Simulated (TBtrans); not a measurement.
# Eigenchannels: H₂ in line between two Pt chains

The transmission of H₂ in line between two Pt chains is taken apart here into eigenchannels, independent ways through the junction (PBE in SIESTA and TBtrans, DZP basis). They are numbered by size at each energy, so that one number can stand for different waves at different energies. Spin–orbit coupling is left out. Both spins are treated alike.

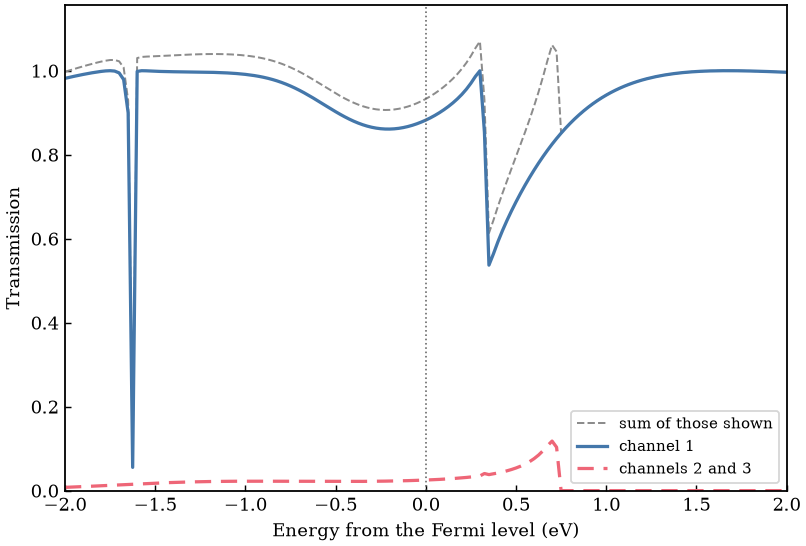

At the Fermi level channel 1, channel 2 and channel 3 pass 0.88, 0.03 and 0.03 of an electron wave for each spin; at low temperature one of them carries about 95 % of the current. The leads are straight, evenly spaced chains, which a free chain of such atoms needn't be.

Values given without a source come from calculations.

Run time: 2.5 s on 4 MPI ranks of Arm Neoverse V2, shared host (TBtrans, transmission, PBE, HPt6, 14 atoms, k-mesh 1×1×2, basis DZP, transverse mesh 1×1). The earlier runs whose files it reads are not counted.
